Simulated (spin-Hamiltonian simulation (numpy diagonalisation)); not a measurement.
# Trapped hydrogen: a simulated EPR spectrum

The curve is the simulated first-derivative EPR signal of a trapped hydrogen atom in a powder at 9.6 GHz. The parameters are chosen ones, not those of a real sample.

| parameter | value |
| --- | --- |
| electron spin S | 1/2 |
| g along x, y, z | 2.0022, 2.0022, 2.0022 |
| A(¹H) along x, y, z (MHz) | 1278, 1278, 1274 |
| isotopes | natural |
| neighbouring atoms | 4 × Na, 57.6 MHz (isotropic) and a dipolar part of 1.40 MHz to ²³Na |
| microwave frequency (GHz) | 9.6 |
| line width, peak to peak (mT) | 3 |

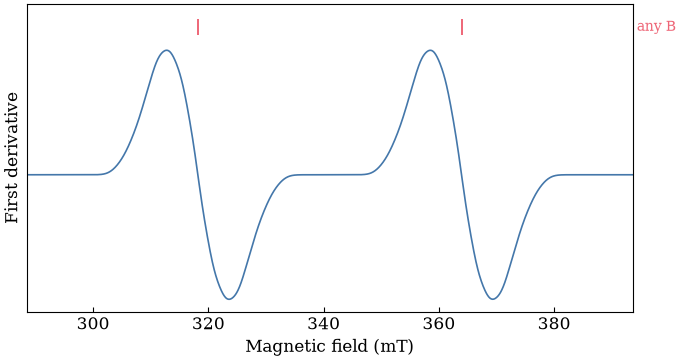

The marks above the curve show the computed positions, which hardly depend on the direction of the field, the nucleus included, without the splitting by neighbouring nuclei.

## Read from the plot

1. How do the two marks give the size of the hyperfine constant?

## Answers

1. They run from 318.2 to 364.0 mT, 45.81 mT a step. With g = 2.002, |A| = g μ_B ΔB / h = 1284 MHz, close to the 1278 MHz put in.
